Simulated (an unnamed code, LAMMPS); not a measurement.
# A ladder of settings on Zn2+ PF6- in dimethyl carbonate and dimethyl sulfoxide at 300 K (135 atoms), part 2 of 3

Aim: see how far forces, energy, pressure and gap of Zn2+ PF6- in dimethyl carbonate and dimethyl sulfoxide at 300 K (135 atoms) move when the settings change, and what each change costs. A setting counts as converged where the r.m.s. difference of forces stays under 1 % of the r.m.s. force.

unnamed code; Kohn-Sham DFT, PBE+D3(BJ), PAW (set soft_2), plane waves.

The cell: 27 C, 21 O, 66 H, 6 S, 2 P, 12 F and 1 Zn. The network of contacts between molecules at the start is that of the classical potential that made the cell. The density was typed from a rule of thumb and may lie off the real one at this temperature. Only the Γ point is sampled in the main run, in a cell whose shortest periodic width is 12 Å.

So far. Step 4 (Cutoff 300 eV): Forces differ from the reference by 89 meV/Å r.m.s., 9.6 % of their size, far over a tolerance of 1 %; the energy by +172 meV/atom, the pressure by +0.64 GPa and the gap by +0.0051 eV. The setting is coarser than the default on purpose.

## (5) K-mesh 2×2×2

A denser mesh tests the sampling of the Brillouin zone.

The input, input.yaml:

```yaml
crystal:
  lattice:
    - [11.7547, 0.0, 0.0]
    - [0.0, 11.7547, 0.0]
    - [0.0, 0.0, 11.7547]
  atoms:
    [... the 135 atom lines of step 3 ...]
kpoints:
  mp_grid: { grid: [2, 2, 2] }
hamiltonian:
  xc: pbe
  dispersion: d3bj
scf:
  occupations: { method: fermi_dirac, width: 0.025 }
output:
  forces: true
  stress: true
  populations: true
  dos:
    method: { smearing: { sigma: 0.08 } }
    de: 0.1
    projected: { site_lists: { C: [C], F: [F], H: [H], O: [O], P: [P] } }
  eigenvalues: true
```

Command:

```sh
$ dft run input.yaml --threads 8 --pin off --max-ram 15872MiB --backend cpu --events-out ev --progress --plain --runs-dir out
```

Numbers of over 12 decimals in the logs are rounded to 6 here.

The log of the run:

```text
[...]
Crystal: 135 atoms, lattice volume = 1624.182 Å³
Basis set: ecut = 420 eV, 31559 PW (Γ), exchange–correlation on 160×160×160 points (8 copies of the dense FFT grid, shifted against one another)
Bands: 356, of which v1, the nominal top of the filled ones, is band 221 counted from 1 (220 counted from 0)
Symmetry: 1 space group operations
[...]
k-points: 8
[...]
SCF iter   1: F=—  HF=-39685.644918 eV  |F-HF|=—  |Δ(HF+E_count)|=         —  Δρ=5.73e-3  dr2=7.42e-1  ethr=1.77e-3  ⟨swp⟩=6.4  Hψ=14061  notcnv=0  defer=627
[...]
SCF iter  10: F=—  HF=-39685.456565 eV  |F-HF|=—  |Δ(HF+E_count)|=   8.39e-8  Δρ=3.28e-6  dr2=1.72e-7  ethr=1.70e-10  ⟨swp⟩=3.0  Hψ=3587  notcnv=0  defer=1037
SCF iter  11: F=-39685.456565 eV  HF=-39685.456565 eV  |F-HF|=1.97e-8  |Δ(HF+E_count)|=   1.14e-8  Δρ=1.41e-6  dr2=3.09e-8  ethr=2.26e-11  ⟨swp⟩=18.1  Hψ=21257  notcnv=0
SCF 1 converged in 11 iterations: F = -39685.456565 eV  dr2 = 3.09e-8
[...]
SCF converged after 11 iterations
Free energy (F): -39685.456565 eV
[...]
Internal energy: -39685.456565 eV  (E = F + TS)
E sigma→0 (E₀):  -39685.456565 eV
Fermi energy:    1.822404 eV
[...]
Σ components = -39685.456565   (vs F -39685.456565, Δ=0.00e0)
--- Forces (eV/Å), atoms counted from 1 ---
  atom   1  C     -0.55125667     0.53750706    -0.98792525
  atom   2  O     -0.10191800     0.76017725     0.88011922
  atom   3  C     -0.13851033    -0.96354997    -1.39935321
  atom   4  O      1.09772707    -0.17861355    -0.66308142
[...]
atom 135  Zn    -0.74447090     0.46410280    -0.43661458
  max |Σ_I F_I| component: 1.03e-4 eV/Å
--- Stress (GPa, compression-positive) ---
        2.773218      -0.146457       0.306695
       -0.146458       3.349937       0.132119
        0.306694       0.132118       3.498083
  P = ⅓ Tr σ = 3.2071 GPa (32.071 kbar)
--- Band table (eV; the first three rows and the last of 8) ---
[...]
--- Löwdin populations: 135 sites ---
  site symbol       q [e]
     0      C      4.2397
     1      O      6.2916
     2      C      3.3012
[...]
134     Zn     10.3976
  spilling = 0.014592 (of n_electrons = 442.000000)
```

Elapsed: 67 s, on 8 threads of Intel Xeon at 2.60GHz (Ice Lake), shared host; peak memory 13 GiB; 8.4 min of CPU time.

The program notes that it cut back its work space to fit the memory limit.

Forces differ from the reference by 1.5 meV/Å r.m.s., 0.16 % of their size, well within a tolerance of 1 %; the energy by -0.17 meV/atom and the gap by -0.040 eV. It took 67 s and 11 cycles; the reference's time can't be set against it, since the two runs asked for unlike analyses.

## (6) Functional RPBE+D3(BJ)

This functional strengthens the gradient correction of exchange, which tends to weaken binding against PBE. Besides, the parameters of the dispersion term change with the functional.

This step: Kohn-Sham DFT, RPBE+D3(BJ), PAW (set soft_2), plane waves (unnamed code).

input.yaml, the sections that differ from step 5:

```yaml
kpoints:
  mp_grid: { grid: [1, 1, 1] }
hamiltonian:
  xc: rpbe
  dispersion: d3bj
output:
  forces: true
  stress: true
  populations: intrinsic
  dos:
    method: { smearing: { sigma: 0.1 } }
    de: 0.1
    projected: { site_lists: { C: [C], F: [F], H: [H], O: [O], P: [P] } }
  eigenvalues: true
# crystal, scf: as in step 5
```

The log of the run:

```text
[...]
Crystal: 135 atoms, lattice volume = 1624.182 Å³
Basis set: ecut = 420 eV, 31559 PW (Γ), exchange–correlation on 160×160×160 points (8 copies of the dense FFT grid, shifted against one another)
Bands: 356, of which v1, the nominal top of the filled ones, is band 221 counted from 1 (220 counted from 0)
Symmetry: 1 space group operations
[...]
k-points: 1
[...]
SCF iter   1: F=—  HF=-39838.474744 eV  |F-HF|=—  |Δ(HF+E_count)|=         —  Δρ=6.84e-3  dr2=9.01e-1  ethr=1.77e-3  ⟨swp⟩=7.0  Hψ=1935  notcnv=0  defer=43
[...]
SCF iter  10: F=—  HF=-39838.253508 eV  |F-HF|=—  |Δ(HF+E_count)|=   2.66e-7  Δρ=3.38e-6  dr2=1.81e-7  ethr=1.73e-10  ⟨swp⟩=2.0  Hψ=431  notcnv=0  defer=130
SCF iter  11: F=-39838.253507 eV  HF=-39838.253507 eV  |F-HF|=3.32e-8  |Δ(HF+E_count)|=   7.81e-8  Δρ=1.31e-6  dr2=2.67e-8  ethr=2.26e-11  ⟨swp⟩=17.0  Hψ=2589  notcnv=0
SCF 1 converged in 11 iterations: F = -39838.253507 eV  dr2 = 2.67e-8
[...]
SCF converged after 11 iterations
Free energy (F): -39838.253507 eV
[...]
Internal energy: -39838.253507 eV  (E = F + TS)
E sigma→0 (E₀):  -39838.253507 eV
Fermi energy:    1.970281 eV
[...]
Σ components = -39838.253507   (vs F -39838.253507, Δ=0.00e0)
--- Forces (eV/Å), atoms counted from 1 ---
  atom   1  C     -0.44663838     0.41690885    -1.12731789
  atom   2  O     -0.34240569     0.73108027     0.94847768
  atom   3  C     -0.11914693    -0.98774022    -1.42751762
  atom   4  O      1.35618940    -0.15263760    -0.79034902
[...]
atom 135  Zn    -0.60719310     0.42454877    -0.43966426
  max |Σ_I F_I| component: 6.81e-5 eV/Å
--- Stress (GPa, compression-positive) ---
        3.254213      -0.138686       0.296130
       -0.138687       3.662221       0.160232
        0.296129       0.160230       3.978755
  P = ⅓ Tr σ = 3.6317 GPa (36.317 kbar)
--- Band table (eV) ---
[...]
--- intrinsic populations: 135 sites ---
  site symbol       q [e]
     0      C      4.3143
     1      O      6.3533
     2      C      3.3446
[...]
134     Zn     10.4117
  spilling = 0.000000 (of n_electrons = 442.000000)
```

Wall time 9.5 s (8 threads); peak memory 2.2 GiB; 65 s of CPU time.

Forces differ from the reference by 86 meV/Å r.m.s., 9.2 % of their size; the pressure by +0.43 GPa and the gap by +0.057 eV.

## (7) Functional PBEsol+D3(BJ)

PBEsol restores the gradient expansion of exchange for slowly varying densities and usually gives shorter bonds in solids than PBE. Besides, the parameters of the dispersion term change with the functional.

This step: Kohn-Sham DFT, PBEsol+D3(BJ), PAW (set soft_2), plane waves (unnamed code).

input.yaml, as its differences from that of step 6:

```diff
@@ -10,3 +10,3 @@
 hamiltonian:
-  xc: rpbe
+  xc: pbesol
   dispersion: d3bj
@@ -17,3 +17,3 @@
   stress: true
-  populations: intrinsic
+  populations: true
   dos:
```

The log of the run:

```text
[...]
Crystal: 135 atoms, lattice volume = 1624.182 Å³
Basis set: ecut = 420 eV, 31559 PW (Γ), exchange–correlation on 160×160×160 points (8 copies of the dense FFT grid, shifted against one another)
Bands: 356, of which v1, the nominal top of the filled ones, is band 221 counted from 1 (220 counted from 0)
Symmetry: 1 space group operations
[...]
k-points: 1
[...]
SCF iter   1: F=—  HF=-39148.404467 eV  |F-HF|=—  |Δ(HF+E_count)|=         —  Δρ=7.95e-3  dr2=9.49e-1  ethr=1.77e-3  ⟨swp⟩=6.0  Hψ=1761  notcnv=0  defer=98
[...]
SCF iter  10: F=—  HF=-39148.170793 eV  |F-HF|=—  |Δ(HF+E_count)|=   6.35e-7  Δρ=3.15e-6  dr2=1.90e-7  ethr=2.63e-10  ⟨swp⟩=3.0  Hψ=448  notcnv=0  defer=130
SCF iter  11: F=-39148.170793 eV  HF=-39148.170793 eV  |F-HF|=7.00e-9  |Δ(HF+E_count)|=   1.15e-7  Δρ=1.56e-6  dr2=4.06e-8  ethr=2.26e-11  ⟨swp⟩=19.0  Hψ=2654  notcnv=0
SCF 1 converged in 11 iterations: F = -39148.170793 eV  dr2 = 4.06e-8
[...]
SCF converged after 11 iterations
Free energy (F): -39148.170793 eV
[...]
Internal energy: -39148.170793 eV  (E = F + TS)
E sigma→0 (E₀):  -39148.170793 eV
Fermi energy:    1.800962 eV
[...]
Σ components = -39148.170793   (vs F -39148.170793, Δ=0.00e0)
--- Forces (eV/Å), atoms counted from 1 ---
  atom   1  C     -0.66341692     0.82322572    -0.72362344
  atom   2  O      0.15787419     0.79244673     0.79399568
  atom   3  C     -0.20565461    -0.96641609    -1.35252815
  atom   4  O      0.85580333    -0.20593754    -0.52400107
[...]
atom 135  Zn    -0.67147878     0.42715983    -0.31203336
  max |Σ_I F_I| component: 1.49e-4 eV/Å
--- Stress (GPa, compression-positive) ---
        1.948125      -0.152644       0.361675
       -0.152644       2.586419       0.085916
        0.361675       0.085915       2.345197
  P = ⅓ Tr σ = 2.2932 GPa (22.932 kbar)
--- Band table (eV) ---
[...]
--- Löwdin populations: 135 sites ---
  site symbol       q [e]
     0      C      4.2608
     1      O      6.2857
     2      C      3.3126
[...]
134     Zn     10.4077
  spilling = 0.014320 (of n_electrons = 442.000000)
```

The job ended after 9.4 s (8 threads; peak memory 2.2 GiB; 63 s of CPU time).

Forces differ from the reference by 143 meV/Å r.m.s., 15 % of their size; the pressure by -0.91 GPa and the gap by -0.045 eV.

## (8) Functional LDA (no dispersion)

LDA has no gradient correction and tends to overbind. Besides, the dispersion term is dropped.

This step: Kohn-Sham DFT, LDA, PAW (set soft_2), plane waves (unnamed code).

input.yaml, the sections that differ from step 7:

```yaml
hamiltonian:
  xc: lda
output:
  forces: true
  stress: true
  populations: intrinsic
  dos:
    method: { smearing: { sigma: 0.15 } }
    de: 0.1
    projected: { site_lists: { C: [C], F: [F], H: [H], O: [O], P: [P] } }
  eigenvalues: true
# crystal, kpoints, scf: as in step 7
```

The log of the run:

```text
[...]
Crystal: 135 atoms, lattice volume = 1624.182 Å³
Basis set: ecut = 420 eV, 31559 PW (Γ)
Bands: 356, of which v1, the nominal top of the filled ones, is band 221 counted from 1 (220 counted from 0)
Symmetry: 1 space group operations
[...]
k-points: 1
[...]
SCF iter   1: F=—  HF=-38683.611526 eV  |F-HF|=—  |Δ(HF+E_count)|=         —  Δρ=1.08e-2  dr2=1.51e0  ethr=1.77e-3  ⟨swp⟩=6.0  Hψ=1674  notcnv=0  defer=97
[...]
SCF iter  10: F=—  HF=-38683.079316 eV  |F-HF|=—  |Δ(HF+E_count)|=   8.85e-7  Δρ=3.66e-6  dr2=2.92e-7  ethr=5.19e-10  ⟨swp⟩=2.0  Hψ=438  notcnv=0  defer=130
SCF iter  11: F=-38683.079316 eV  HF=-38683.079316 eV  |F-HF|=3.35e-8  |Δ(HF+E_count)|=   3.91e-7  Δρ=2.10e-6  dr2=7.95e-8  ethr=2.26e-11  ⟨swp⟩=20.0  Hψ=2874  notcnv=0
SCF 1 converged in 11 iterations: F = -38683.079316 eV  dr2 = 7.95e-8
[...]
SCF converged after 11 iterations
Free energy (F): -38683.079316 eV
[...]
Internal energy: -38683.079316 eV  (E = F + TS)
E sigma→0 (E₀):  -38683.079316 eV
Fermi energy:    1.537332 eV
[...]
Σ components = -38683.079316   (vs F -38683.079316, Δ=0.00e0)
--- Forces (eV/Å), atoms counted from 1 ---
  atom   1  C     -0.80093170     1.07131059    -0.45591284
  atom   2  O      0.59792707     0.87085063     0.66815572
  atom   3  C     -0.23167686    -0.94615995    -1.30651332
  atom   4  O      0.32481553    -0.28212119    -0.24612763
[...]
atom 135  Zn    -0.61710469     0.41379135    -0.21078944
  max |Σ_I F_I| component: 3.07e-4 eV/Å
--- Stress (GPa, compression-positive) ---
        0.405236      -0.165812       0.416536
       -0.165812       1.318120       0.034550
        0.416536       0.034550       0.651250
  P = ⅓ Tr σ = 0.7915 GPa (7.915 kbar)
--- Band table (eV) ---
[...]
--- intrinsic populations: 135 sites ---
  site symbol       q [e]
     0      C      4.3549
     1      O      6.3424
     2      C      3.3675
[...]
134     Zn     10.4425
  spilling = 0.000000 (of n_electrons = 442.000000)
```

Wall time 8.4 s (8 threads); peak memory 2 GiB; 58 s of CPU time.

Keys that differ from the reference: hamiltonian.dispersion removed and hamiltonian.xc = "lda".

Forces differ from the reference by 293 meV/Å r.m.s., 31 % of their size; the pressure by -2.4 GPa and the gap by -0.12 eV.

## (9) Own harder PAW set (1050 eV)

The potentials are swapped, which tests an error that a higher cutoff doesn't remove. The valence count goes from 442 to 450 electrons, so the frozen core changes too. Besides, the cutoff goes from 420 to 1050 eV.

This step: Kohn-Sham DFT, PBE+D3(BJ), PAW (dft set), plane waves (unnamed code).

input.yaml, as its differences from that of step 8:

```diff
@@ -10,3 +10,5 @@
 hamiltonian:
-  xc: lda
+  xc: pbe
+  dispersion: d3bj
+  pseudopotentials: { kind: paw, source: dft }
 scf:
@@ -18,3 +20,3 @@
   dos:
-    method: { smearing: { sigma: 0.15 } }
+    method: { smearing: { sigma: 0.1 } }
     de: 0.1
```

The log of the run:

```text
[...]
Crystal: 135 atoms, lattice volume = 1624.182 Å³
Basis set: ecut = 1050 eV, 125183 PW (Γ), exchange–correlation on 288×288×288 points (8 copies of the dense FFT grid, shifted against one another)
Bands: 360, of which v1, the nominal top of the filled ones, is band 225 counted from 1 (224 counted from 0)
Symmetry: 1 space group operations
[...]
k-points: 1
[...]
SCF iter   1: F=—  HF=-44118.937750 eV  |F-HF|=—  |Δ(HF+E_count)|=         —  Δρ=2.94e-1  dr2=4.47e3  ethr=3.10e-3  ⟨swp⟩=8.0  Hψ=2097  notcnv=0  defer=62
[...]
SCF iter  18: F=—  HF=-43849.758585 eV  |F-HF|=—  |Δ(HF+E_count)|=   4.03e-7  Δρ=5.55e-6  dr2=2.77e-7  ethr=6.68e-10  ⟨swp⟩=2.0  Hψ=435  notcnv=0  defer=130
SCF iter  19: F=-43849.758585 eV  HF=-43849.758585 eV  |F-HF|=3.18e-8  |Δ(HF+E_count)|=   1.72e-8  Δρ=2.53e-6  dr2=6.94e-8  ethr=2.22e-11  ⟨swp⟩=21.0  Hψ=3825  notcnv=0
SCF 1 converged in 19 iterations: F = -43849.758585 eV  dr2 = 6.94e-8
[...]
SCF converged after 19 iterations
Free energy (F): -43849.758585 eV
[...]
Internal energy: -43849.758585 eV  (E = F + TS)
E sigma→0 (E₀):  -43849.758585 eV
Fermi energy:    1.857372 eV
[...]
Σ components = -43849.758585   (vs F -43849.758585, Δ=0.00e0)
--- Forces (eV/Å), atoms counted from 1 ---
  atom   1  C     -0.54430567     0.51645922    -1.00303629
  atom   2  O     -0.11179457     0.76660668     0.89365130
  atom   3  C     -0.10455023    -0.96049082    -1.41345226
  atom   4  O      1.07624303    -0.18251638    -0.65520980
[...]
atom 135  Zn    -0.74367645     0.45670916    -0.42157960
  max |Σ_I F_I| component: 1.51e-4 eV/Å
--- Stress (GPa, compression-positive) ---
        2.765740      -0.145171       0.303580
       -0.145171       3.349675       0.132647
        0.303580       0.132647       3.514076
  P = ⅓ Tr σ = 3.2098 GPa (32.098 kbar)
--- Band table (eV) ---
[...]
--- intrinsic populations: 135 sites ---
  site symbol       q [e]
     0      C      4.3019
     1      O      6.3631
     2      C      3.3194
[...]
134     Zn     18.4286
  spilling = 0.000000 (of n_electrons = 450.000000)
```

Wall time 56 s (8 threads); peak memory 8 GiB.

Keys that differ from the reference: hamiltonian.pseudopotentials.kind = "paw" and hamiltonian.pseudopotentials.source = "dft".

Forces differ from the reference by 8.7 meV/Å r.m.s., 0.93 % of their size. It took 56 s and 19 cycles; the reference's time can't be set against it, since the two runs asked for unlike analyses.

## (10) Other settings

LDA has no gradient correction and tends to overbind. Changed here: hamiltonian.xc = "lda", scf.initial_density.chi_scale = 0.3 and scf.occupations.method = "cold".

This step: Kohn-Sham DFT, LDA+D3(BJ), PAW (set soft_2), plane waves (unnamed code).

input.yaml, the sections that differ from step 9:

```yaml
hamiltonian:
  xc: lda
  dispersion: d3bj
scf:
  occupations: { method: cold, width: 0.025 }
  initial_density: { chi_scale: 0.3 }
output:
  forces: true
  stress: true
  populations: true
  dos:
    method: { smearing: { sigma: 0.15 } }
    de: 0.1
    projected: { site_lists: { C: [C], F: [F], H: [H], O: [O], P: [P] } }
  eigenvalues: true
# crystal, kpoints: as in step 9
```

The log of the run:

```text
Warning: the engine holds no damping parameters fitted to this dispersion correction and functional, so the run takes those fitted to pbe (hamiltonian.dispersion, under Limitations)
[...]
Crystal: 135 atoms, lattice volume = 1624.182 Å³
Basis set: ecut = 420 eV, 31559 PW (Γ)
Bands: 356, of which v1, the nominal top of the filled ones, is band 221 counted from 1 (220 counted from 0)
Symmetry: 1 space group operations
[...]
k-points: 1
[...]
SCF iter   1: F=—  HF=-40483.406257 eV  |F-HF|=—  |Δ(HF+E_count)|=         —  Δρ=4.57e-1  dr2=1.32e4  ethr=3.10e-3  ⟨swp⟩=11.0  Hψ=2523  notcnv=0  defer=71
[...]
SCF iter  19: F=—  HF=-38690.083154 eV  |F-HF|=—  |Δ(HF+E_count)|=   1.20e-6  S|Δr|=    0.00e0  Δρ=6.93e-6  dr2=4.95e-7  ethr=1.49e-9  ⟨swp⟩=4.0  Hψ=581  notcnv=0  defer=130
SCF iter  20: F=-38690.083154 eV  HF=-38690.083154 eV  |F-HF|=4.46e-8  |Δ(HF+E_count)|=   1.48e-8  S|Δr|=    0.00e0  Δρ=2.92e-6  dr2=9.98e-8  ethr=2.26e-11  ⟨swp⟩=39.0  Hψ=6190  notcnv=0
SCF 1 converged in 20 iterations: F = -38690.083154 eV  dr2 = 9.98e-8
[...]
SCF converged after 20 iterations
Stability not checked: this state was not tested for a lower state beside it, because cold or Methfessel-Paxton smearing, or corrected tetrahedra, fill the levels in a way that the test cannot read (fill_not_monotonic; see scf.lower_state_search)
Free energy (F): -38690.083154 eV
[...]
Internal energy: -38690.083154 eV  (E = F + TS)
E sigma→0 (E₀):  -38690.083154 eV
Fermi energy:    1.554839 eV
Step filling:    the computed levels leave a gap of 3.8178 eV = 152.7 smearing widths at the electron count; against every level under it full and every level over it empty, smearing changes F+E_penalty+E_count by +0.00e0 meV and its σ→0 estimate by +0.00e0 meV
[...]
Σ components = -38690.083154   (vs F -38690.083154, Δ=0.00e0)
--- Forces (eV/Å), atoms counted from 1 ---
  atom   1  C     -0.80139976     1.06483108    -0.45940062
  atom   2  O      0.58968748     0.87634993     0.67434360
  atom   3  C     -0.23684813    -0.94746754    -1.30320170
  atom   4  O      0.33064853    -0.28483837    -0.23931257
[...]
atom 135  Zn    -0.61438791     0.41342061    -0.20640003
  max |Σ_I F_I| component: 2.53e-4 eV/Å
--- Stress (GPa, compression-positive) ---
       -0.321138      -0.158001       0.407183
       -0.158001       0.601656       0.030544
        0.407183       0.030545      -0.029651
  P = ⅓ Tr σ = 0.0836 GPa (0.836 kbar)
--- Band table (eV) ---
[...]
--- Löwdin populations: 135 sites ---
  site symbol       q [e]
     0      C      4.2800
     1      O      6.2815
     2      C      3.3201
[...]
134     Zn     10.4188
  spilling = 0.013942 (of n_electrons = 442.000000)
```

Run time: 30 s. Hardware: 8 threads; peak memory 2 GiB.

Notices of the run: dispersion damping borrowed.

Forces differ from the reference by 291 meV/Å r.m.s., 31 % of their size; the pressure by -3.1 GPa and the gap by -0.12 eV. It took 30 s and 20 cycles; the reference's time can't be set against it, since the two runs asked for unlike analyses.

## (11) All settings compared

Each row is set against the plane-wave reference (Kohn-Sham DFT, PBE+D3(BJ), PAW (set soft_2), plane waves; r.m.s. force component 0.930 eV/Å). Energies are set beside the reference only for runs with its functional, potentials and electron count. The program adds a Pulay correction for the finite basis to its stress, so pressure follows the cutoff otherwise than in a code without one. Times are for 8 threads of Intel Xeon at 2.60GHz (Ice Lake), shared host. The reference's time includes ELF and grids, which some other runs skip.

```tsv
run	Δ force, r.m.s. (meV/Å)	share of r.m.s. force (%)	Δ energy (meV/atom)	Δ pressure (GPa)	Δ gap (eV)	cycles	time	host memory (GiB)
reference	-	-	-	-	-	11	10 s	2.2
cutoff 300 eV	89.5	9.62	172	0.642	0.0051	11	7.3 s	1.5
k-mesh 2×2×2	1.52	0.163	-0.167	8.0e-4	-0.0397	11	67 s	13
functional RPBE+D3(BJ)	85.7	9.22	-	0.425	0.0566	11	9.5 s	2.2
functional PBEsol+D3(BJ)	143	15.4	-	-0.913	-0.0453	11	9.4 s	2.2
functional LDA (no dispersion)	293	31.5	-	-2.41	-0.123	11	8.4 s	2.0
own harder PAW set (1050 eV)	8.67	0.932	-	0.0036	0.0022	19	56 s	8.0
hamiltonian.xc = "lda", scf.initial_density.chi_scale = 0.3 and scf.occupations.method = "cold"	291	31.3	-	-3.12	-0.123	20	30 s	2.0
```

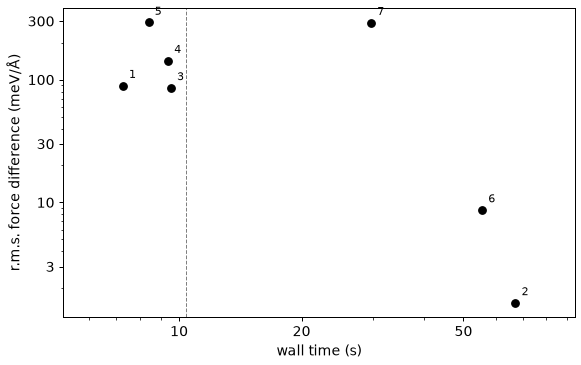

Force difference from the reference against wall time; the dashed line marks the reference's time. Points: 1 cutoff 300 eV; 2 k-mesh 2×2×2; 3 functional RPBE+D3(BJ); 4 functional PBEsol+D3(BJ); 5 functional LDA (no dispersion); 6 own harder PAW set (1050 eV); 7 hamiltonian.xc = "lda", scf.initial_density.chi_scale = 0.3 and scf.occupations.method = "cold".

(Continued in part 3 of 3.)

[Logs are printed without paths, hosts, clocks, repeated set-up lines and the standing remarks that a program may print on its own settings, such as how far it seeks lower states.]

[Hosts, paths, dates, database ids (printed as entryN), source tags and the programs' standing remarks are cut or masked in the printed files.]
